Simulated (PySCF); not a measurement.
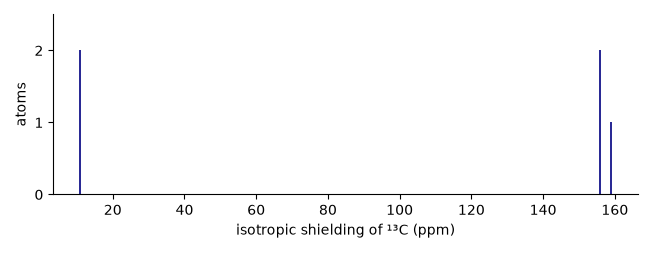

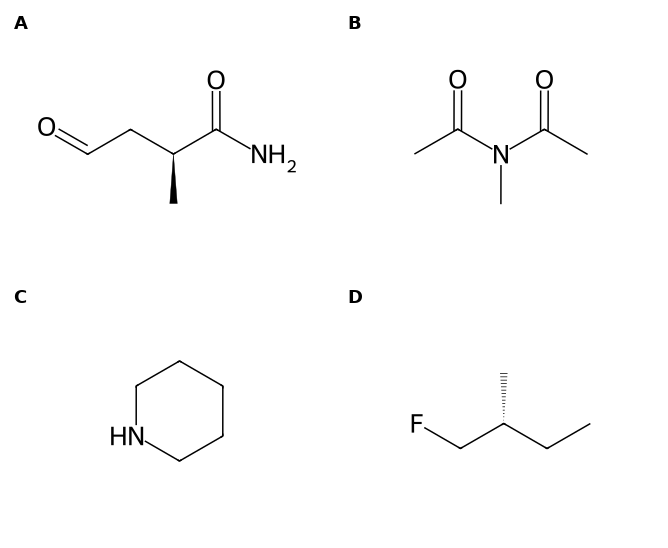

The sticks are computed shieldings of one of the molecules, for one fixed geometry (GFN2-xTB) with near-equal lines merged to their mean. Low shielding means a high chemical shift. Method: GIAO PBE0/pcSseg-1 NMR shielding, non-relativistic, gas phase (PySCF 2.14.0).

### Match the spectrum to a structure.

B, `CC(=O)N(C)C(C)=O`. Its 5 C atoms give lines at 10.8 (2 atoms), 156.0 (2 atoms), 158.9 ppm.

Run times: 4 timed runs behind this (PBE0/pcSseg-1 NMR shielding; inputs of 17 atoms) took 16 to 40 s of wall time each, on one thread (processor not recorded).
